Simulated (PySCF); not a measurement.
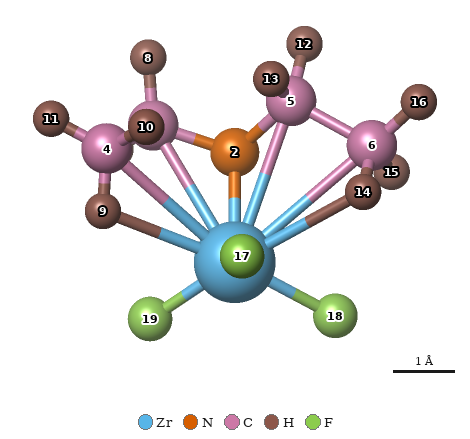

The input geometry (ball-and-stick view, seen on its broad side; atoms are numbered from 1 in the order of the input). Sticks mark near contacts.

# C4H10F3NZr: geometry relaxation (part 1 of 2)

The run: geometry relaxation of C4H10F3NZr (Zr(NEt2)F3). Method and program: PBE0-D3(BJ)/def2-SVP geometry optimisation, gas phase (PySCF 2.14.0).

The run did not end well. It belongs to a series of runs on one base structure; here: one ligand: F to NEt2.

Log
```
step   0  E = -559.09012178  max force = 0.091440
step   1  E = -559.12293207  max force = 0.044576
step   2  E = -559.13013504  max force = 0.013511
step   3  E = -559.13523345  max force = 0.014279
step   4  E = -559.13755809  max force = 0.015320
step   5  E = -559.13969963  max force = 0.014346
step   6  E = -559.14109170  max force = 0.012067
step   7  E = -559.14218484  max force = 0.006571
step   8  E = -559.14269874  max force = 0.003298
step   9  E = -559.14318779  max force = 0.004562
step  10  E = -559.14364304  max force = 0.004371
step  11  E = -559.14407529  max force = 0.005322
step  12  E = -559.14450784  max force = 0.004899
step  13  E = -559.14489020  max force = 0.002367
step  14  E = -559.14512335  max force = 0.001380
step  15  E = -559.14528950  max force = 0.001944
step  16  E = -559.14540349  max force = 0.001963
step  17  E = -559.14552822  max force = 0.001846
step  18  E = -559.14569629  max force = 0.002389
step  19  E = -559.14601212  max force = 0.004340
step  20  E = -559.14609367  max force = 0.011062
step  21  E = -559.14645099  max force = 0.003808
step  22  E = -559.14679552  max force = 0.004783
step  23  E = -559.14703869  max force = 0.004473
step  24  E = -559.14719288  max force = 0.002276
step  25  E = -559.14729338  max force = 0.002410
step  26  E = -559.14739971  max force = 0.002744
step  27  E = -559.14755103  max force = 0.001706
step  28  E = -559.14764321  max force = 0.001093
step  29  E = -559.14773452  max force = 0.001170
step  30  E = -559.14786613  max force = 0.001842
step  31  E = -559.14805528  max force = 0.004449
step  32  E = -559.14825723  max force = 0.004844
step  33  E = -559.14843994  max force = 0.002905
step  34  E = -559.14859293  max force = 0.001495
step  35  E = -559.14864791  max force = 0.001744
step  36  E = -559.14873153  max force = 0.001953
step  37  E = -559.14879607  max force = 0.001272
step  38  E = -559.14887623  max force = 0.001717
step  39  E = -559.14892296  max force = 0.001514
step  40  E = -559.14897763  max force = 0.001372
optimisation not converged
```

Trajectory as extended XYZ (Å, eV, eV/Å), 26 of the 41 frames kept, from step=0 to step=40
```
19
Properties=species:S:1:pos:R:3:forces:R:3 step=0 energy=-15213.61712
Zr   -0.1928   -0.1318   -1.6348   -2.7324   3.2959  -0.6836
N    -0.6957   -0.5173    0.2536    0.3377   0.4483   0.4263
C     0.2343   -1.4967    0.6977    3.2398   0.8017   1.1409
C     1.8239   -1.2218    0.1679   -4.7020   0.4969   2.0745
C    -0.6502    0.7091    1.0211   -2.7530   0.6170   0.6564
C    -1.3104    1.8853    0.2559   -1.2625  -0.9535   2.1240
H    -0.0106   -2.4877    0.3845   -0.4949  -1.0934  -0.2575
H     0.3731   -1.4818    1.8102   -0.5151  -0.1634  -0.4710
H     1.7486   -1.3635   -0.8530    0.8633  -0.5700  -2.6717
H     2.0341   -0.2146    0.4406    0.6860   1.0468   0.1877
H     2.4032   -1.9277    0.6653    1.5747  -1.4688   0.6953
H    -1.1787    0.5792    2.0160    0.2243  -0.0178  -0.7395
H     0.3097    1.0542    1.2859    2.1283   0.1602   0.4231
H    -0.7269    2.1573   -0.5842    0.7963   0.7099  -1.2799
H    -2.3011    1.5139   -0.0809    0.2022   0.5761   0.0234
H    -1.4203    2.7912    0.9196    0.0782  -0.7902  -0.6035
F     1.2182    1.1416   -1.7347    0.4902   0.3279  -0.0057
F    -1.7826    0.7237   -2.4579    1.2678  -0.7605   0.3731
F     0.0613   -1.7191   -2.4881    0.5713  -2.6632  -1.4124
19
Properties=species:S:1:pos:R:3:forces:R:3 step=2 energy=-15214.70594
Zr   -0.1982   -0.1043   -1.7384   -0.5842  -0.3745  -0.4410
N    -0.6455   -0.4723    0.2231    0.6141   0.4125  -0.2799
C     0.2903   -1.4712    0.7084    0.6796  -0.2101  -0.0158
C     1.7412   -1.2633    0.2085   -0.6948  -0.2954   0.2637
C    -0.6652    0.7339    1.0397    0.0258   0.2051   0.0697
C    -1.3643    1.8925    0.3416    0.1891  -0.0466  -0.0870
H    -0.0195   -2.4933    0.4188   -0.1682   0.1455   0.1403
H     0.3901   -1.4494    1.8060   -0.5116  -0.0437   0.1245
H     1.8174   -1.4483   -0.8857    0.3453  -0.0513   0.2925
H     2.0819   -0.2458    0.4620    0.1780  -0.1457  -0.1109
H     2.3395   -2.0151    0.7537    0.3254   0.2095  -0.4473
H    -1.1848    0.5533    1.9961   -0.0563  -0.1778   0.0899
H     0.3715    1.0516    1.3164   -0.2493  -0.0732  -0.0279
H    -0.7980    2.2891   -0.5273   -0.1060  -0.1016   0.1264
H    -2.3694    1.6010    0.0094   -0.0515   0.0059  -0.0567
H    -1.4661    2.7334    1.0342   -0.0170   0.1592   0.0884
F     1.2185    1.1811   -1.8566    0.0491  -0.0090   0.0570
F    -1.7082    0.6989   -2.5743   -0.0093   0.0228  -0.0348
F     0.1061   -1.7782   -2.6509    0.0419   0.3684   0.2487
19
Properties=species:S:1:pos:R:3:forces:R:3 step=3 energy=-15214.84468
Zr   -0.2056   -0.0701   -1.7827   -0.5098   0.0891  -0.2225
N    -0.6030   -0.4299    0.1785    0.7342   0.2861   0.2095
C     0.3073   -1.4583    0.6938   -0.2473  -0.1879  -0.0950
C     1.7409   -1.3239    0.2020    0.6295  -0.3269  -0.0973
C    -0.6735    0.7395    1.0528    0.1175  -0.0886  -0.0524
C    -1.3883    1.9014    0.3956    0.0720   0.3912  -0.1252
H    -0.0736   -2.4645    0.4316    0.0141   0.1131   0.0640
H     0.3542   -1.4256    1.7967   -0.2824   0.0378   0.0017
H     1.8927   -1.5224   -0.8896   -0.1952   0.0368   0.4261
H     2.1854   -0.3402    0.4356   -0.1295  -0.0638  -0.0044
H     2.3479   -2.0886    0.7256    0.0497   0.1598  -0.2429
H    -1.2019    0.4974    1.9925   -0.0369  -0.1704   0.0247
H     0.3566    1.0536    1.3567   -0.2954  -0.0007  -0.0388
H    -0.8347    2.3357   -0.4643   -0.0567  -0.1545   0.1374
H    -2.3952    1.6256    0.0489    0.0067  -0.0696   0.0097
H    -1.4981    2.7294    1.1113   -0.0080   0.0012   0.0009
F     1.2166    1.2064   -1.8921    0.1188   0.0416   0.0440
F    -1.7078    0.7456   -2.6202   -0.0895   0.0600  -0.0150
F     0.1172   -1.7176   -2.6881    0.1080  -0.1542  -0.0244
19
Properties=species:S:1:pos:R:3:forces:R:3 step=5 energy=-15214.96621
Zr   -0.2421    0.0287   -1.8575   -0.1986   0.1189  -0.1955
N    -0.5054   -0.3574    0.1085    0.7377   0.1329   0.2843
C     0.3255   -1.4523    0.6440   -0.6118  -0.0748   0.0481
C     1.7710   -1.4312    0.1880    0.6301   0.0249   0.1054
C    -0.6560    0.7263    1.0750   -0.3022  -0.1245  -0.1294
C    -1.3991    1.9180    0.5001   -0.0801  -0.0006   0.0392
H    -0.1435   -2.4174    0.3943    0.0569  -0.1028  -0.0874
H     0.2735   -1.3940    1.7457    0.1237  -0.0486  -0.0194
H     1.9203   -1.6153   -0.8857   -0.2787   0.0428  -0.2382
H     2.2750   -0.4828    0.4281   -0.1100   0.1085   0.0302
H     2.3779   -2.2204    0.6570   -0.1552  -0.0941   0.1948
H    -1.1879    0.3486    1.9710   -0.0595   0.0325  -0.0577
H     0.3341    1.0557    1.4349    0.1544   0.0609   0.0512
H    -0.8552    2.3800   -0.3394    0.0829   0.0502  -0.0546
H    -2.4001    1.6355    0.1381    0.0107  -0.0049   0.0382
H    -1.5179    2.7094    1.2560    0.0000  -0.0541  -0.0162
F     1.2062    1.2795   -1.9440    0.0487   0.0210  -0.0112
F    -1.7490    0.8870   -2.6511   -0.1142   0.0389   0.0252
F     0.1100   -1.6046   -2.7786    0.0652  -0.1271  -0.0071
19
Properties=species:S:1:pos:R:3:forces:R:3 step=6 energy=-15215.00409
Zr   -0.2598    0.0742   -1.8815   -0.1644   0.1062  -0.0960
N    -0.4610   -0.3379    0.0934    0.6205   0.0998   0.0344
C     0.3281   -1.4625    0.6274   -0.3953  -0.0573   0.0648
C     1.7851   -1.4653    0.1848    0.1737   0.1733   0.1387
C    -0.6418    0.7187    1.0810   -0.3018  -0.0989  -0.0539
C    -1.3950    1.9192    0.5327   -0.0564  -0.2023   0.0278
H    -0.1586   -2.4139    0.3593    0.0408  -0.0900  -0.1020
H     0.2586   -1.4144    1.7286    0.1333  -0.0542  -0.0127
H     1.8956   -1.6282   -0.8935   -0.0997   0.0264  -0.2940
H     2.2767   -0.5141    0.4366   -0.0086   0.0740  -0.0042
H     2.3868   -2.2635    0.6401   -0.1451  -0.1319   0.2099
H    -1.1762    0.2990    1.9572   -0.0652   0.1101  -0.0485
H     0.3356    1.0578    1.4636    0.1986   0.0343   0.0616
H    -0.8513    2.3922   -0.2998    0.0719   0.1016  -0.0665
H    -2.3933    1.6301    0.1688   -0.0017   0.0379   0.0191
H    -1.5165    2.6933    1.3043   -0.0009  -0.0278  -0.0065
F     1.2019    1.3150   -1.9668   -0.0640  -0.0465  -0.0345
F    -1.7821    0.9533   -2.6450    0.0526  -0.0760   0.1080
F     0.1044   -1.5597   -2.8067    0.0118   0.0213   0.0543
19
Properties=species:S:1:pos:R:3:forces:R:3 step=8 energy=-15215.04782
Zr   -0.2932    0.1454   -1.8928    0.0310  -0.0634   0.1696
N    -0.3835   -0.3169    0.0840    0.1395   0.1461  -0.0324
C     0.3309   -1.4877    0.6038   -0.0010  -0.0422  -0.0161
C     1.7946   -1.5032    0.1744   -0.0914   0.1263  -0.1556
C    -0.6131    0.7086    1.0930    0.0019  -0.0868  -0.0253
C    -1.3794    1.9086    0.5631    0.0696  -0.1115  -0.0323
H    -0.1681   -2.4178    0.2776    0.0184   0.0205  -0.0086
H     0.2659   -1.4835    1.7056   -0.0432  -0.0033  -0.0024
H     1.8497   -1.6275   -0.9216    0.1553  -0.0033   0.0476
H     2.2758   -0.5495    0.4425    0.0523  -0.0331  -0.0184
H     2.3809   -2.3219    0.6176   -0.1085  -0.0544   0.0610
H    -1.1651    0.2608    1.9415   -0.0569   0.0664   0.0011
H     0.3548    1.0575    1.5110   -0.0201  -0.0321  -0.0038
H    -0.8371    2.4171   -0.2552   -0.0067   0.0179   0.0264
H    -2.3756    1.6189    0.1959   -0.0035   0.0287  -0.0186
H    -1.5087    2.6578    1.3562   -0.0191   0.0227   0.0042
F     1.1728    1.3735   -2.0185   -0.0348   0.0113  -0.0548
F    -1.8443    1.0382   -2.5738   -0.0408  -0.0537   0.0502
F     0.0800   -1.4848   -2.8197   -0.0420   0.0441   0.0082
19
Properties=species:S:1:pos:R:3:forces:R:3 step=10 energy=-15215.07351
Zr   -0.3395    0.2105   -1.8630    0.0212   0.0156   0.0503
N    -0.3117   -0.2856    0.0979   -0.1731  -0.0013  -0.0798
C     0.3433   -1.5076    0.5664    0.2248   0.1852  -0.0363
C     1.8038   -1.5512    0.1320    0.1072  -0.0896  -0.2239
C    -0.5829    0.7057    1.1227    0.1089  -0.0292   0.0590
C    -1.3464    1.9061    0.5924    0.0891   0.1953   0.0227
H    -0.1779   -2.4035    0.1836   -0.0366   0.0391   0.0696
H     0.2824   -1.5485    1.6671   -0.0871  -0.0328   0.0102
H     1.8568   -1.6510   -0.9698    0.1040   0.0069   0.1427
H     2.3332   -0.6272    0.4151   -0.0433  -0.0282   0.0372
H     2.3584   -2.4066    0.5533   -0.1179   0.0152   0.0107
H    -1.1741    0.2578    1.9434   -0.0030  -0.0732   0.0049
H     0.3710    1.0476    1.5821   -0.1096  -0.0101  -0.0192
H    -0.7995    2.4518   -0.2014    0.0053  -0.0830   0.0388
H    -2.3372    1.6273    0.2040    0.0151  -0.0229  -0.0228
H    -1.4957    2.6420    1.3966   -0.0188  -0.0198  -0.0066
F     1.1046    1.4449   -2.1094    0.0211   0.0261  -0.0229
F    -1.9501    1.0893   -2.4129   -0.0645  -0.0592   0.0111
F    -0.0015   -1.4082   -2.8154   -0.0429  -0.0339  -0.0455
19
Properties=species:S:1:pos:R:3:forces:R:3 step=11 energy=-15215.08527
Zr   -0.3762    0.2560   -1.8595   -0.0036   0.0867  -0.1466
N    -0.2683   -0.2551    0.0864   -0.1805  -0.1516   0.1446
C     0.3501   -1.5025    0.5363    0.1583   0.1543  -0.0665
C     1.8049   -1.5865    0.1031    0.2737  -0.1391  -0.2081
C    -0.5546    0.6927    1.1426   -0.0394   0.1723   0.0061
C    -1.3116    1.9062    0.6329    0.0597   0.2545   0.0812
H    -0.2003   -2.3735    0.1394   -0.0314  -0.0102   0.0652
H     0.2764   -1.5545    1.6364   -0.0292  -0.0532  -0.0234
H     1.8694   -1.6795   -0.9971    0.0219   0.0279   0.0845
H     2.3686   -0.6862    0.3942   -0.0646  -0.0006   0.0601
H     2.3336   -2.4632    0.5132   -0.1331   0.0090   0.0497
H    -1.1671    0.2268    1.9385    0.0346  -0.1210  -0.0302
H     0.3869    1.0218    1.6311   -0.0485  -0.0150  -0.0123
H    -0.7592    2.4697   -0.1437    0.0348  -0.0814   0.0159
H    -2.2988    1.6375    0.2286    0.0141  -0.0238  -0.0152
H    -1.4689    2.6265    1.4498   -0.0224  -0.0252  -0.0058
F     1.0508    1.4931   -2.1899   -0.0034   0.0065  -0.0037
F    -2.0243    1.1204   -2.3236   -0.0172  -0.0650   0.0190
F    -0.0740   -1.3564   -2.8340   -0.0237  -0.0249  -0.0145
19
Properties=species:S:1:pos:R:3:forces:R:3 step=13 energy=-15215.10745
Zr   -0.4314    0.3139   -1.8560   -0.0473  -0.0054  -0.0901
N    -0.2336   -0.2218    0.0815   -0.0355  -0.1171  -0.0571
C     0.3584   -1.4990    0.4829    0.0242   0.0347  -0.0088
C     1.8088   -1.6435    0.0463    0.1017  -0.0047  -0.0278
C    -0.5238    0.6857    1.1707   -0.0768   0.1217   0.1108
C    -1.2478    1.9372    0.7040   -0.0184  -0.0049  -0.0112
H    -0.2347   -2.3393    0.0813   -0.0066  -0.0291  -0.0178
H     0.2869   -1.5887    1.5801    0.0084   0.0090   0.0200
H     1.8894   -1.7159   -1.0488   -0.0317   0.0612  -0.0925
H     2.4064   -0.7801    0.3747    0.0011   0.0146   0.0312
H     2.2803   -2.5553    0.4420   -0.0782  -0.0418   0.0970
H    -1.1526    0.1816    1.9308    0.0055  -0.0263  -0.0189
H     0.4062    0.9817    1.6925    0.0825  -0.0319   0.0206
H    -0.6686    2.4987   -0.0514    0.0481   0.0115  -0.0027
H    -2.2304    1.6925    0.2737   -0.0100   0.0407  -0.0076
H    -1.4078    2.6341    1.5389    0.0023  -0.0210   0.0177
F     0.9546    1.5647   -2.2968   -0.0188   0.0209   0.0076
F    -2.1273    1.1376   -2.2008    0.0001  -0.0150  -0.0007
F    -0.1958   -1.2907   -2.8610    0.0492  -0.0171   0.0302
19
Properties=species:S:1:pos:R:3:forces:R:3 step=14 energy=-15215.11379
Zr   -0.4422    0.3242   -1.8642   -0.0605  -0.0573  -0.0406
N    -0.2320   -0.2160    0.0737   -0.0171   0.0194  -0.0653
C     0.3563   -1.4953    0.4673   -0.0435  -0.0709   0.0220
C     1.8068   -1.6538    0.0365    0.0274   0.0271   0.0095
C    -0.5187    0.6825    1.1758   -0.0121   0.0446   0.0661
C    -1.2258    1.9492    0.7251   -0.0220  -0.0682  -0.0399
H    -0.2434   -2.3323    0.0659    0.0139  -0.0106  -0.0314
H     0.2824   -1.5923    1.5646    0.0178   0.0241   0.0032
H     1.8947   -1.7168   -1.0595   -0.0156   0.0539  -0.0492
H     2.4088   -0.8007    0.3840    0.0288  -0.0026   0.0016
H     2.2522   -2.5767    0.4364   -0.0305  -0.0307   0.0547
H    -1.1499    0.1638    1.9241   -0.0149   0.0278  -0.0089
H     0.4141    0.9609    1.7043    0.0533  -0.0430   0.0046
H    -0.6319    2.5075   -0.0214    0.0279   0.0296   0.0107
H    -2.2092    1.7219    0.2866   -0.0052   0.0448  -0.0105
H    -1.3827    2.6357    1.5686    0.0113  -0.0097   0.0177
F     0.9256    1.5874   -2.3287   -0.0271   0.0151   0.0131
F    -2.1510    1.1280   -2.1872    0.0034   0.0024   0.0036
F    -0.2169   -1.2836   -2.8675    0.0650   0.0041   0.0390
19
Properties=species:S:1:pos:R:3:forces:R:3 step=16 energy=-15215.12142
Zr   -0.4528    0.3301   -1.8800   -0.0923  -0.0766   0.0202
N    -0.2335   -0.2072    0.0573   -0.0106   0.1009   0.0015
C     0.3472   -1.4918    0.4436   -0.0586  -0.0810   0.0337
C     1.8036   -1.6631    0.0359   -0.0696   0.0123   0.0529
C    -0.5167    0.6779    1.1765    0.0841  -0.0592  -0.0472
C    -1.1942    1.9660    0.7460    0.0430   0.0159  -0.0236
H    -0.2499   -2.3246    0.0271    0.0235   0.0194  -0.0119
H     0.2612   -1.5956    1.5399   -0.0008   0.0014  -0.0176
H     1.9071   -1.7062   -1.0617    0.0318   0.0008   0.0512
H     2.4164   -0.8310    0.4157    0.0131  -0.0113  -0.0191
H     2.2022   -2.6038    0.4474    0.0509   0.0085  -0.0672
H    -1.1618    0.1503    1.9056   -0.0226   0.0413   0.0125
H     0.4224    0.9214    1.7152   -0.0341  -0.0208  -0.0083
H    -0.5733    2.5292    0.0240   -0.0119   0.0045   0.0176
H    -2.1781    1.7766    0.2911    0.0055   0.0083  -0.0196
H    -1.3457    2.6333    1.6062    0.0024  -0.0059   0.0065
F     0.8748    1.6281   -2.3653   -0.0138   0.0106   0.0098
F    -2.1831    1.0938   -2.1819   -0.0009   0.0138   0.0039
F    -0.2086   -1.2900   -2.8581    0.0611   0.0171   0.0045
19
Properties=species:S:1:pos:R:3:forces:R:3 step=18 energy=-15215.12938
Zr   -0.4724    0.3383   -1.8861   -0.0708  -0.0155   0.0420
N    -0.2305   -0.2021    0.0435   -0.0380  -0.0089   0.0441
C     0.3302   -1.5013    0.4205    0.0257   0.0837   0.0024
C     1.7948   -1.6773    0.0448   -0.0392  -0.0179   0.0762
C    -0.5109    0.6711    1.1710    0.0267  -0.0340  -0.0640
C    -1.1537    1.9819    0.7538    0.1228   0.0896   0.0197
H    -0.2592   -2.3197   -0.0303   -0.0070  -0.0053   0.0144
H     0.2206   -1.6168    1.5130   -0.0340  -0.0437  -0.0130
H     1.9239   -1.6986   -1.0496    0.0276  -0.0304   0.0266
H     2.4168   -0.8644    0.4507   -0.0357   0.0134   0.0110
H     2.1702   -2.6299    0.4516    0.0626   0.0069  -0.0954
H    -1.1846    0.1547    1.8825    0.0046  -0.0040   0.0011
H     0.4254    0.8773    1.7274   -0.0202   0.0251   0.0097
H    -0.5086    2.5547    0.0615    0.0008  -0.0355  -0.0022
H    -2.1332    1.8286    0.2760    0.0007  -0.0160  -0.0045
H    -1.3037    2.6289    1.6303   -0.0333  -0.0085  -0.0101
F     0.8088    1.6845   -2.3643    0.0022   0.0049   0.0010
F    -2.2231    1.0667   -2.1660   -0.0005  -0.0137  -0.0044
F    -0.1738   -1.2830   -2.8457    0.0051   0.0098  -0.0548
19
Properties=species:S:1:pos:R:3:forces:R:3 step=19 energy=-15215.13798
Zr   -0.5159    0.3559   -1.8825   -0.0487   0.0534   0.0151
N    -0.2285   -0.2011    0.0313   -0.0626  -0.1148   0.0509
C     0.3041   -1.5201    0.3870    0.1220   0.2232  -0.0098
C     1.7777   -1.7019    0.0477   -0.0152  -0.0352   0.1032
C    -0.4922    0.6606    1.1686   -0.0558   0.0524  -0.0343
C    -1.0766    2.0067    0.7669    0.1853   0.0293   0.0514
H    -0.2806   -2.3150   -0.1061   -0.0280  -0.0378   0.0157
H     0.1651   -1.6597    1.4727   -0.0615  -0.0751  -0.0069
H     1.9426   -1.6937   -1.0404   -0.0032  -0.0334  -0.0347
H     2.4029   -0.9110    0.4901   -0.0659   0.0326   0.0385
H     2.1322   -2.6692    0.4376    0.0597  -0.0058  -0.0826
H    -1.2017    0.1652    1.8613    0.0245  -0.0320  -0.0224
H     0.4393    0.8157    1.7459    0.0307   0.0554   0.0200
H    -0.3962    2.5743    0.1064    0.0175  -0.0527  -0.0144
H    -2.0488    1.8999    0.2614   -0.0111  -0.0138   0.0140
H    -1.2242    2.6319    1.6595   -0.0610   0.0043  -0.0280
F     0.7016    1.7639   -2.3492    0.0136  -0.0046   0.0103
F    -2.2934    1.0384   -2.1168   -0.0038  -0.0432  -0.0068
F    -0.1700   -1.2475   -2.8567   -0.0365  -0.0021  -0.0792
19
Properties=species:S:1:pos:R:3:forces:R:3 step=21 energy=-15215.14992
Zr   -0.6412    0.4118   -1.8753    0.0330   0.1328  -0.0827
N    -0.2312   -0.2072   -0.0117   -0.1163  -0.1395   0.1958
C     0.2395   -1.5547    0.3087    0.0671   0.1717  -0.0512
C     1.7268   -1.7485    0.0570    0.0941  -0.0187   0.0855
C    -0.4317    0.6233    1.1571   -0.1113   0.1723   0.0408
C    -0.8642    2.0371    0.8088    0.1399  -0.0134   0.0325
H    -0.3344   -2.2981   -0.2672    0.0005  -0.1031  -0.0150
H     0.0082   -1.7396    1.3728    0.0032  -0.1347  -0.0488
H     1.9692   -1.6690   -1.0125   -0.0603  -0.0082  -0.0823
H     2.3294   -0.9938    0.5851   -0.0513   0.0306   0.0573
H     2.0596   -2.7407    0.3978   -0.0034  -0.0314  -0.0076
H    -1.2070    0.1789    1.8142    0.0466  -0.0767  -0.0339
H     0.4922    0.6617    1.7614    0.1111   0.0227   0.0244
H    -0.1050    2.5628    0.2072    0.0058  -0.0094  -0.0249
H    -1.8200    2.0414    0.2587   -0.0364   0.0398   0.0238
H    -1.0030    2.6168    1.7322   -0.0831   0.0595  -0.0503
F     0.4339    1.9483   -2.2810    0.0338  -0.0272   0.0018
F    -2.4716    0.9816   -1.9952   -0.0072  -0.0729   0.0170
F    -0.2121   -1.1189   -2.9336   -0.0658   0.0058  -0.0821
```

Run time: the PBE0-D3(BJ)/def2-SVP geometry optimisation behind this (19 atoms in its input) lasted 17 min of wall time on one thread of Arm Neoverse V2, with a peak memory of 0.89 GiB. The host was shared, so the time is rough.
